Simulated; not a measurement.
# WS2 (Tungstenite): band gap by G0W0 on PBE

Wanted: the gap of WS2 (Tungstenite) with a many-body correction, and the time that it takes.

Main program and level: unnamed code; PBE, then G0W0 on it, plane waves, PAW.

The database entry behind the starting cell differs from later determinations by our own check (an axis about 1.4 % long against later determinations), so it need not match the best structure at ambient conditions.

## (1) Starting point

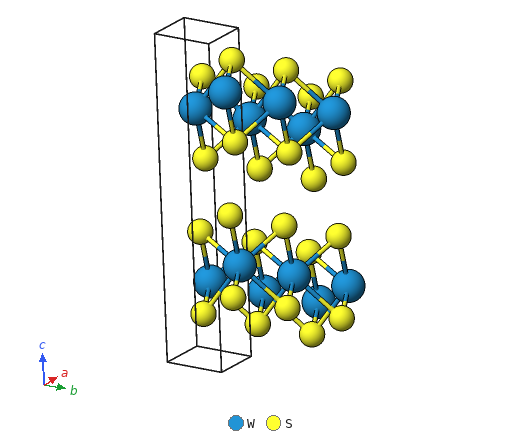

The cell as given, from a free direction (tungsten blue, sulfur yellow). 2×3×1 cells are drawn.

The cell and positions come from the Crystallography Open Database and are kept as given unless a step says otherwise. Spin-orbit coupling is left out unless a step names it. The default PAW set here is soft_2. Its files were made with PBE.

## (2) The PBE band structure

Levels along a band path and on the mesh show where this functional puts the band edges.

This step: DFT, PBE, plane waves, PAW.

Input file input.yaml:

```yaml
crystal:
  lattice:
    - [3.18, 0.0, 0.0]
    - [-1.59, 2.753960784, 0.0]
    - [0.0, 0.0, 12.5]
  atoms:
    - { symbol: W, position: [0.3333333333, 0.6666666667, 0.25] }
    - { symbol: W, position: [0.6666666667, 0.3333333333, 0.75] }
    - { symbol: S, position: [0.3333333333, 0.6666666667, 0.625] }
    - { symbol: S, position: [0.6666666667, 0.3333333333, 0.125] }
    - { symbol: S, position: [0.3333333333, 0.6666666667, 0.875] }
    - { symbol: S, position: [0.6666666667, 0.3333333333, 0.375] }
kpoints:
  mp_grid: { grid: [12, 12, 2] }
  band_path:
    path:
      - [[0.0, 0.0, 0.0], [0.5, 0.0, 0.0], [0.33333333, 0.33333333, 0.0], [0.0, 0.0, 0.0], [0.0, 0.0, 0.5], [0.5, 0.0, 0.5], [0.33333333, 0.33333333, 0.5], [0.0, 0.0, 0.5]]
      - [[0.5, 0.0, 0.5], [0.5, 0.0, 0.0]]
      - [[0.33333333, 0.33333333, 0.5], [0.33333333, 0.33333333, 0.0]]
    npoints: 10
hamiltonian:
  xc: pbe
scf:
  occupations: { method: fermi_dirac, width: 0.02 }
  n_extra_bands: 6
output:
  eigenvalues: true
  forces: true
  stress: true
  write_density: true
  write_potential: true
  elf: true
  volumetric_format: npy
```

The run is started by

```
dft run input.yaml --threads 3 --pin off --max-ram 64512MiB --backend cuda --events-out ev --progress --plain --runs-dir out --devices 1 --max-vram 24GiB  # rebuilt from the run's record
```

Numbers of over 12 decimals in the logs are rounded to 6 here.

The log of the run:

```text
scf.n_extra_bands = 6 over 26 filled bands (N_el = 52.0): the run solves 32 bands
GPUs: using 1 of 1 available (devices: 1).
Engine: dft, x86_64-unknown-linux-gnu
Pseudopotentials: kind: paw
Pseudopotential: W, paw, valence charge 14, recommended cutoff 420 eV (normal), W.paw
Pseudopotential: S, paw, valence charge 6, recommended cutoff 420 eV (normal), S.paw
Functional definition: PBE
  parameter kappa = 0.804
  parameter beta = 0.066725
  exchange = pbe_x(kappa = kappa, mu = beta*pi^2/3)
  correlation = pbe_c(beta = beta)
device memory: the entry about to start is reckoned to put 2.7 GiB on a device that reports 64.2 GiB free (of which the cap on the GPU budget leaves the run 24.0 GiB)
GPU FFT provider: cuFFT
GPU libraries: cuBLAS 13.8.2, cuFFT 12.4.0, cuSOLVER 12.3.4
Crystal: 6 atoms, lattice volume = 109.470 Å³
Basis set: ecut = 420 eV, 2129 PW (Γ), exchange–correlation on 48×48×180 points (8 copies of the dense FFT grid, shifted against one another)
Bands: 32, of which v1, the nominal top of the filled ones, is band 26 counted from 1 (25 counted from 0)
Symmetry: 24 space group operations
Space group: P63/mmc (ITA 194), of the structure as read, at distance tolerance 4.8e-5 Å
k-points: 38 of 288
Non-local potential: W, projectors of the file, l = 0: 3, l = 1: 2, l = 2: 2, l = 3: 1
Non-local potential: S, projectors of the file, l = 0: 2, l = 1: 2, l = 2: 2
PAW form: soft (Blöchl's): semilocal exchange-correlation on the pseudo side does not see the compensation charge
PAW one-centre angular grid: W, 590 points (default); XC on 64 Gauss nodes
PAW one-centre angular grid: S, 110 points (default); XC on 64 Gauss nodes
Initial density: superposition of atomic densities (neutral atoms: chi_scale 0, normalization atom), corrected by the library's trained network
Initial wavefunctions: pseudopotential atomic-orbital guess
GPU buffer pool allocated for 51840 grid points (all kernels)
GPU transforms: local potential and band sums: pruned to the plane-wave sphere, on 24×24×90
Functional: x = pbe(κ = 0.804, μ = 0.219515), c = pbe(β = 0.066725)
SCF iter   1: F=—  HF=-24382.790659 eV  |F-HF|=—  |Δ(HF+E_count)|=         —  Δρ=5.08e-3  dr2=1.58e-2  ethr=1.77e-3  ⟨swp⟩=6.8  Hψ=5856  notcnv=0
preconditioner: auto → Resta (q_TF=auto, 2.410 Å⁻¹)  ε∞=7.5  [insulator: Δε(μ)=1.041 eV  Ē_g=8.375 eV  σ=0.020 eV  W_gap=1.00  n_scr=26 (ndim 8)  ℏωp=21.3 eV  f_vac=0.025  D(μ)=0.00/eV (n_scr^D=0)  ε∞_Penn≈7.5]
SCF iter   2: F=—  HF=-24382.795210 eV  |F-HF|=—  |Δ(HF+E_count)|=   4.55e-3  Δρ=2.71e-3  dr2=2.08e-3  ethr=3.05e-5  ⟨swp⟩=2.7  Hψ=2146  notcnv=0  defer=19
SCF iter   3: F=—  HF=-24382.799007 eV  |F-HF|=—  |Δ(HF+E_count)|=   3.80e-3  Δρ=1.18e-3  dr2=4.41e-4  ethr=3.99e-6  ⟨swp⟩=2.0  Hψ=1903  notcnv=0  defer=19
SCF iter   4: F=—  HF=-24382.799968 eV  |F-HF|=—  |Δ(HF+E_count)|=   9.61e-4  Δρ=6.46e-5  dr2=5.57e-6  ethr=8.48e-7  ⟨swp⟩=2.0  Hψ=1957  notcnv=0  defer=19
SCF iter   5: F=—  HF=-24382.800044 eV  |F-HF|=—  |Δ(HF+E_count)|=   7.58e-5  Δρ=1.40e-5  dr2=2.54e-7  ethr=1.07e-8  ⟨swp⟩=2.0  Hψ=1981  notcnv=0  defer=19
SCF iter   6: F=-24382.800044 eV  HF=-24382.800044 eV  |F-HF|=1.36e-8  |Δ(HF+E_count)|=   4.29e-8  Δρ=4.91e-6  dr2=3.31e-8  ethr=1.92e-10  ⟨swp⟩=11.9  Hψ=9269  notcnv=0
SCF 1 converged in 6 iterations: F = -24382.800044 eV  dr2 = 3.31e-8
  greatest PAW one-centre occupation: 1.000 electrons in one spin orbital (limit 2), on the W atom at site 0 (counted from 0), in its partial waves of l = 0
device memory: the entry about to start is reckoned to put 4.1 GiB on a device that reports 74.1 GiB free (of which the cap on the GPU budget leaves the run 24.0 GiB)
NSCF: frozen V_eff on 93 k-points, pencils in batches of 32, up to order 144
SCF converged after 6 iterations
Free energy (F): -24382.800044 eV
Harris-Foulkes:  -24382.800044 eV  (|F-HF|=1.36e-8)
Internal energy: -24382.800044 eV  (E = F + TS)
E sigma→0 (E₀):  -24382.800044 eV
Fermi energy:    11.770600 eV
--- Per-component energies (eV) ---
  E_band       = -396.017835
  E_kinetic    = 1332.608774
  E_local      = -3640.450060  (includes V_loc(G=0)·N_el)
  E_nonlocal   = 114.706262
  E_hartree    = 1448.734663
  E_xc         = -924.382899
  E_vxc        = -830.174023  (∫ρ·V_xc dr)
  E_paw        = -19526.253548  (= ΣΔE_a)
  E_vpaw       = -270.179692  (= ΣTr[D̂ρ^β])
  E_aug_tail   = -0.000119  (compensation charges beyond the density's cutoff)
  E_ewald      = -3187.763116
  E_smearing   = -0.000000  (= −TS)
  E_closure    = -0.000000  (closes the sum)
  Σ components = -24382.800044   (vs F -24382.800044, Δ=0.00e0)
--- Forces (eV/Å), atoms counted from 1 ---
  atom   1  W      0.00000000     0.00000000     0.00000000
  atom   2  W      0.00000000    -0.00000000    -0.00000000
  atom   3  S     -0.00000000     0.00000000    -0.12938496
  atom   4  S     -0.00000000    -0.00000000    -0.12938496
  atom   5  S     -0.00000000     0.00000000     0.12938496
  atom   6  S     -0.00000000    -0.00000000     0.12938496
  max |Σ_I F_I| component: 6.94e-18 eV/Å
--- Stress (GPa, compression-positive) ---
        1.662283      -0.000000      -0.000000
        0.000000       1.662283      -0.000000
       -0.000000      -0.000000       3.507954
  P = ⅓ Tr σ = 2.2775 GPa (22.775 kbar)
--- Band table (eV; the first three rows and the last of 38) ---
[... rows of the band table ...]
```

Wall time 3.5 s (1 × NVIDIA H100 80GB HBM3 (shared by 3 runs) with 3 threads of AMD EPYC 7R13 (Zen 3), shared host); peak memory 1 GiB.

Numbers from this step:

```
pressure             : 2.278 GPa
filled bands         : 26
gap                  : 1.046 eV
valence top at       : Γ
conduction bottom at : k = (0.167, 0.167, 0.000)
least direct gap     : 1.739 eV
```

Over mesh and path the gap is 1.046 eV, from k = Γ to k = (0.167, 0.167, 0.000). The least direct gap found is 1.739 eV, at k = (0.333, 0.333, 0.000).

Electronic bands along the path, in eV, zero at the top of the highest nominally filled band:

```csv
point,band 23,band 24,band 25,band 26,band 27,band 28,band 29,band 30
Γ,-2.27,-1.57,-1.09,0.00,2.25,2.25,2.25,2.25
M,-2.02,-1.85,-1.67,-1.51,2.20,2.24,2.56,2.77
K,-2.90,-2.90,-0.74,-0.57,1.17,1.17,2.19,3.26
Γ,-2.27,-1.57,-1.09,0.00,2.25,2.25,2.25,2.25
A,-2.29,-2.29,-0.30,-0.30,2.24,2.24,2.24,2.24
L,-1.94,-1.94,-1.57,-1.57,2.22,2.22,2.68,2.68
H,-3.03,-3.03,-0.66,-0.66,1.17,1.17,2.65,2.65
A,-2.29,-2.29,-0.30,-0.30,2.24,2.24,2.24,2.24
jump to L,-1.94,-1.94,-1.57,-1.57,2.22,2.22,2.68,2.68
M,-2.02,-1.85,-1.67,-1.51,2.20,2.24,2.56,2.77
jump to H,-3.03,-3.03,-0.66,-0.66,1.17,1.17,2.65,2.65
K,-2.90,-2.90,-0.74,-0.57,1.17,1.17,2.19,3.26
```

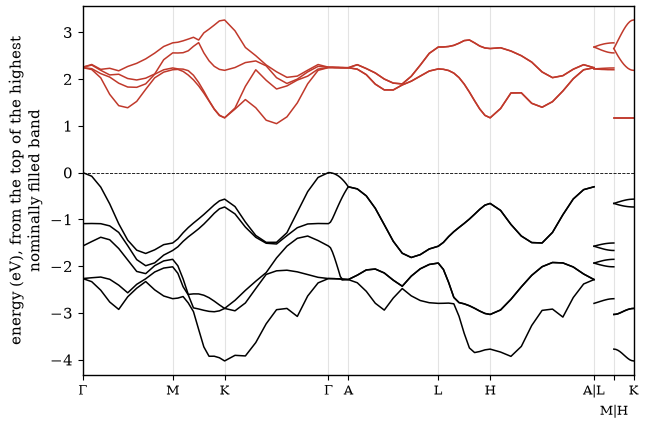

Electronic bands along the path; lines of filled and empty bands in two colours.

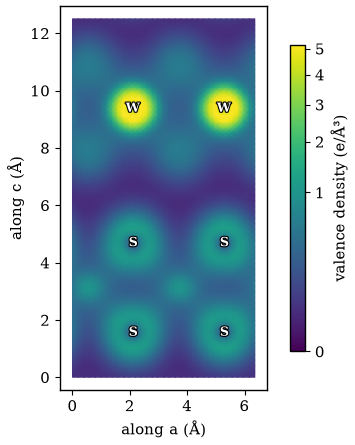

Valence density in the ac plane at fractional y = 0.333, with atoms of W and S within 0.2 Å of it. It is the smooth field of the valence electrons, not physical close to the nuclei. The colour scale is stretched toward low values.

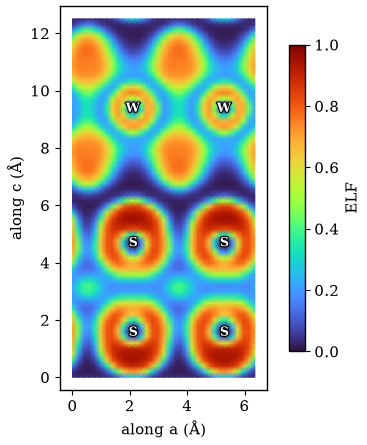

ELF in the ac plane at fractional y = 0.333, with atoms of W and S within 0.2 Å of it. It is the smooth field of the valence electrons, not physical close to the nuclei.

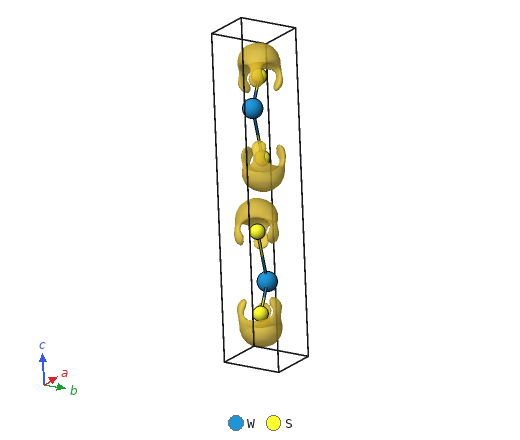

Surface of ELF = 0.85.

[end of part 1 of 2]

[Paths, hosts, dates, memory and timing lines, banners, echoed tables and standing remarks are left out of the program output.]

[Logs are printed without paths, hosts, clocks, repeated set-up lines and the standing remarks that a program may print on its own settings, such as how far it seeks lower states.]

[Runs of the session that timed out or met a known fault of the program may be left out.]

[Cells called generated may have been cut or substituted from an entry of the Crystallography Open Database or the Materials Project.]

[Hosts, paths, dates, database ids (printed as entryN), source tags and the programs' standing remarks are cut or masked in the printed files.]

[Where an RPA ε∞ is given, it is that of the G0W0 mesh and is not shown converged in it. Names of k-points follow the symmetry that the program found, which can be lower than the space group named. Band edges on a path are those of the sampled points; other points can move an edge, and change direct to indirect where valleys lie close.]

[Hybrid gaps are those of their k-mesh and are not shown converged in it.]
